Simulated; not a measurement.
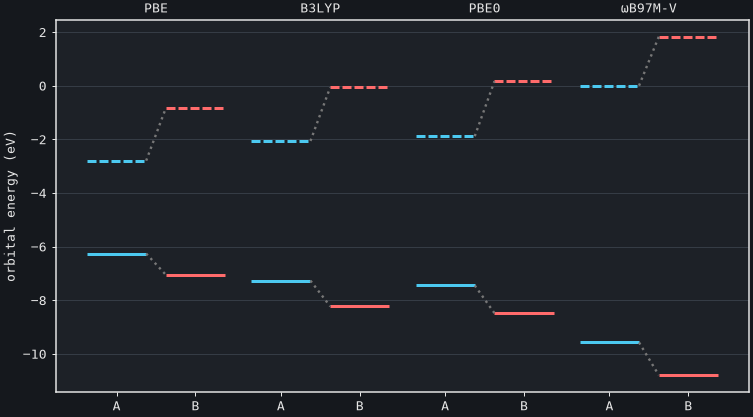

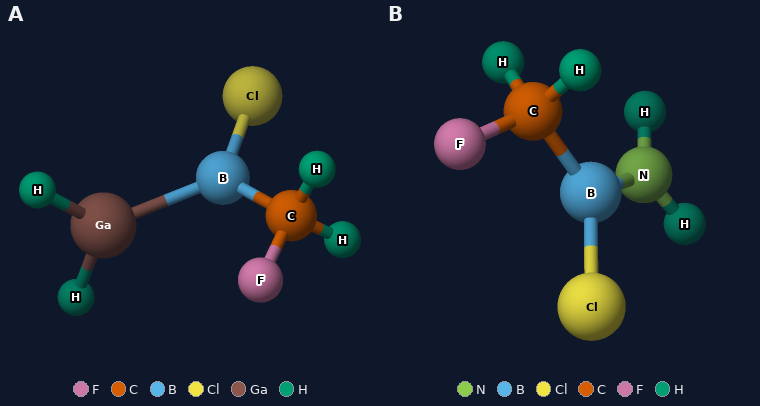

One change: A, CH₄BClFGa (SMILES FC[B](Cl)[GaH2]), becomes B, CH₄BClFN (SMILES NB(Cl)CF). GaH₂ on B is replaced by NH₂. HOMO (solid) and LUMO (dashed) computed in def2-TZVPP at PBE0-D4/def2-TZVP geometries, both minima by their frequencies, gas phase. Empty levels above zero depend strongly on the basis.

Q: What does the change do to HOMO and LUMO?

A: PBE: the HOMO falls by 0.79 eV, the LUMO rises by 1.97 eV, and the separation goes from 3.47 to 6.23 eV. B3LYP: the HOMO falls by 0.96 eV, the LUMO rises by 2.00 eV, and the separation goes from 5.21 to 8.17 eV. PBE0: the HOMO falls by 1.03 eV, the LUMO rises by 2.05 eV, and the separation goes from 5.57 to 8.65 eV. ωB97M-V: the HOMO falls by 1.22 eV, the LUMO rises by 1.82 eV, and the separation goes from 9.58 to 12.62 eV.

Q: Do the functionals agree on the effect?

A: They agree on the direction for both levels; the HOMO shift lies between −1.22 and −0.79 eV and the LUMO shift between 1.82 and 2.05 eV, while the separations themselves differ by up to 6.4 eV between functionals.

Note: one conformer of each flexible molecule.
